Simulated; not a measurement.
# How the Pt(100) surface relaxes

A slab of four planes of Pt, cut to show its Pt(100) face. The atoms were relaxed with PBE. Deeper planes are drawn paler.

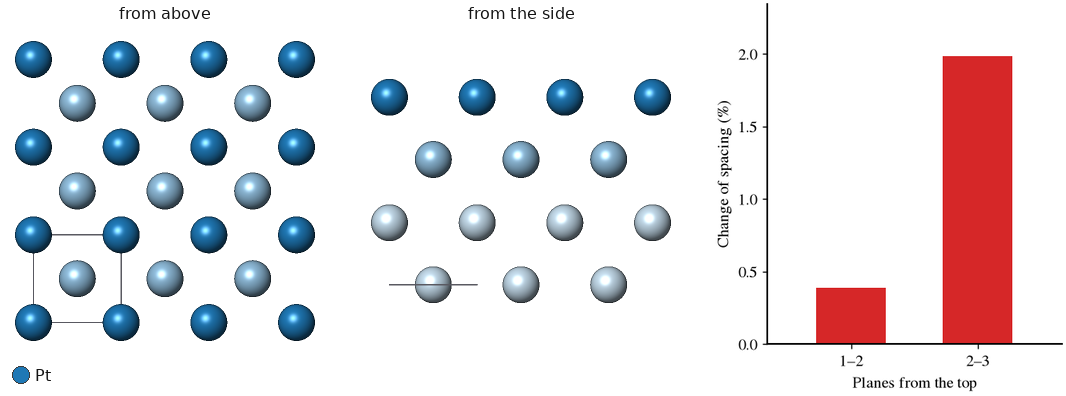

Before relaxing, all planes stood 1.960 Å apart, as in the crystal. The two lowest planes were held in place. The outermost spacing grows to 1.968 Å, by 0.4 %, and the one below it grows by 2.0 %. A surface atom has eight nearest neighbours, an atom inside the crystal twelve. The slab is thin and keeps the crystal's measured lattice constant in the plane, not the one that PBE would give, so the percentages describe this slab better than a thick crystal.

Run time: 12 s on 4 threads of Arm Neoverse V2, shared host (relaxation of atoms, PBE, Pt, 4 atoms, k-mesh 11×11×1, cutoff 420 eV).
